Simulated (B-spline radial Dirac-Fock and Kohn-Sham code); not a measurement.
Atomic Rn. Method: Dirac partial waves in the static Dirac–Fock field with Furness–McCarthy exchange, no polarisation or absorption (computed with a radial B-spline solver).

A figure with this caption is to be made: «Differential cross section for elastic electron scattering and the Sherman function against angle at 54.9 eV, computed at the marked angles.» What will it show?

At 54.9 eV the cross section is 25.6 bohr²/sr at 0°, 0.33 at 90° and 10 at 180°, with minima near 32°, 90° and 150°; among the marked angles the Sherman function is largest in size at 75° (0.36), though it can peak far more sharply between them at a deep minimum; the integral is 25.2 bohr². The model is rough under about 200 eV.

The computed plot:

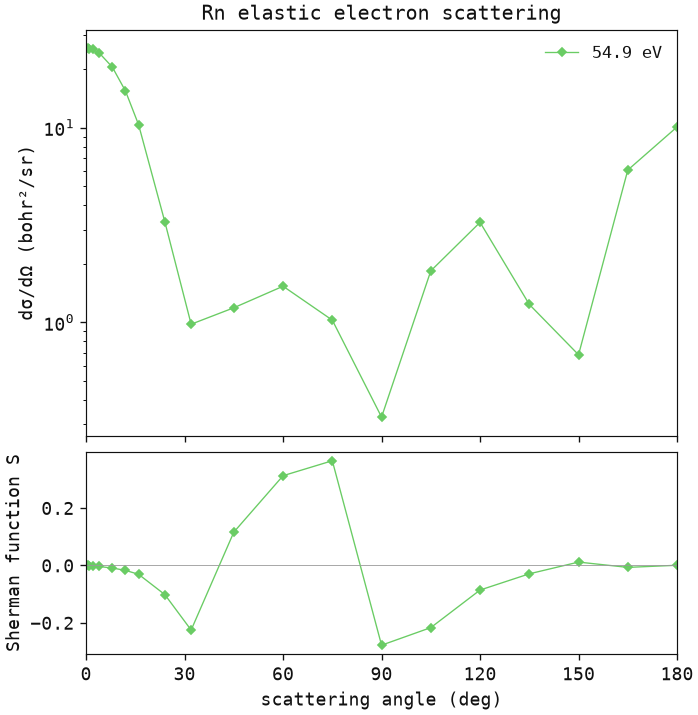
